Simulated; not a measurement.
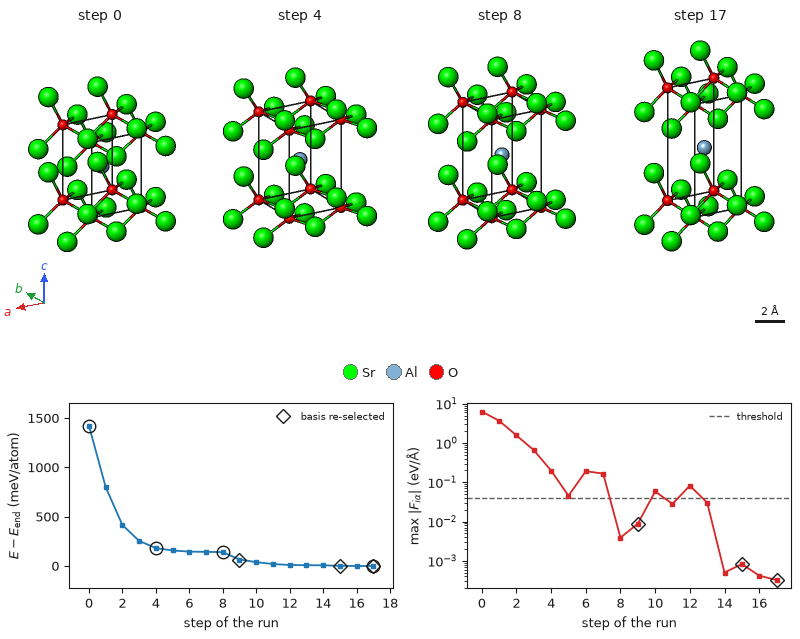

Frames of a relaxation of a crystal of Sr2AlO (a generated structure, set up in P-4m2) (coarse preliminary run), marked on the history of the run. The picture is a ball-and-stick view of the cell of the calculation, seen from a free direction.

The calculation used DFT PBE, scalar-relativistic, plane waves, PAW.

The input:
```yaml
crystal:
  lattice:
    - [4.04176368, 0.0, 0.0]
    - [0.0, 4.04176368, 0.0]
    - [0.0, 0.0, 5.70415114]
  atoms:
    - { symbol: Sr, position: [0.0, 0.5, 0.25300863] }
    - { symbol: Sr, position: [0.5, 0.0, 0.74699137] }
    - { symbol: Al, position: [0.5, 0.5, 0.5] }
    - { symbol: O, position: [0.0, 0.0, 0.0] }
basis:
  ecutwfc: 420
kpoints:
  mp_grid: { grid: [4, 4, 4] }
hamiltonian:
  xc: pbe
scf:
  occupations: { method: gaussian, width: 0.1 }
  lower_state_search: "off"
output:
  forces: true
  stress: true
  eigenvalues: true
relax:
  adjacent_minimum: "off"
  f_tol: 0.04
  max_steps: 70
  cell: { stress_tol: 0.4 }
```

Launched with:
```bash
dft run input.yaml --threads 1 --pin off --max-ram 2560MiB --backend cpu --events-out ev --progress --plain --runs-dir out
```

Q: Describe the path.

A: The energy falls by 1425 meV per atom in 14 accepted moves (17 points after the start). The largest force component goes from 6.3 to 0.00032 eV/Å. The pressure goes from 19.90 to 0.03 GPa. The SCF was repeated 3 times at an unchanged geometry on a basis and grid sized afresh for the cell, which shifted the energy by 75.0 meV per atom at most. The largest moves relative to the cell, 0.70 Å, are those of Sr1 and Sr2. Sr2 goes along +c. Al and O stay in place. The volume changes by +32.3 %, with a = b 4.042 → 3.800 Å (−6.0 %), c 5.704 → 8.540 Å (+49.7 %). Near-neighbour distances that change, for instance: Sr1–Al3 2.464 → 3.392 Å, Sr1–O4 2.483 → 2.396 Å. Among the angles between lasting bonds that change: Sr1–O4–Sr1 108.9° → 104.9°, O4–Sr2–O4 108.9° → 104.9°, Sr1–O4–Sr2 109.7° → 111.8°. The space group stays P-4m2 (No. 115). Energy changes below include the shifts from bases selected anew. From step 0 to 4: Sr atoms move most (0.62 Å), volume +29.1 %, energy −1243 meV per atom. From step 4 to 8: Sr atoms move most (0.06 Å), volume +0.9 %, energy −40.6 meV per atom. From step 8 to 17: Sr atoms move most (0.03 Å), volume +1.5 %, energy −141 meV per atom.

| step | E − E(0), meV/atom | largest force component, eV/Å | pressure, GPa | volume, Å³/atom | note |
| --- | --- | --- | --- | --- | --- |
| 0 | 0.00 | 6.3376 | 19.90 | 23.296 |  |
| 1 | -623.86 | 3.6844 | 13.43 | 24.503 |  |
| 2 | -1008.71 | 1.5577 | 8.64 | 26.173 |  |
| 3 | -1169.57 | 0.6592 | 5.03 | 28.092 |  |
| 4 | -1243.07 | 0.1978 | 2.09 | 30.078 |  |
| 5 | -1266.87 | 0.0454 | 0.38 | 31.398 |  |
| 6 | -1278.80 | 0.1915 | 0.28 | 31.010 |  |
| 7 | -1281.17 | 0.1666 | -0.86 | 30.699 |  |
| 8 | -1283.65 | 0.0039 | 0.07 | 30.361 |  |
| 9 | -1358.65 | 0.0088 | 2.16 | 30.361 | same geometry, new basis |
| 10 | -1385.47 | 0.0582 | 1.72 | 30.399 |  |
| 11 | -1404.46 | 0.0281 | 0.62 | 30.959 |  |
| 12 | -1414.42 | 0.0821 | 0.09 | 30.914 |  |
| 13 | -1416.55 | 0.0303 | -0.15 | 30.798 |  |
| 14 | -1417.21 | 0.0005 | -0.02 | 30.794 |  |
| 15 | -1423.47 | 0.0008 | 0.20 | 30.794 | same geometry, new basis |
| 16 | -1424.41 | 0.0004 | 0.03 | 30.820 |  |
| 17 | -1424.50 | 0.0003 | 0.03 | 30.820 | same geometry, new basis |

Limits of the set-up: the k-point mesh may be coarse for a cell with partly filled bands.

The PBE cell relaxation behind this (4 atoms in its input) took 81 s of wall time on one thread of Arm Neoverse V1, with a peak memory of 0.35 GiB. The host was shared, so the time is rough. The program was a development build.
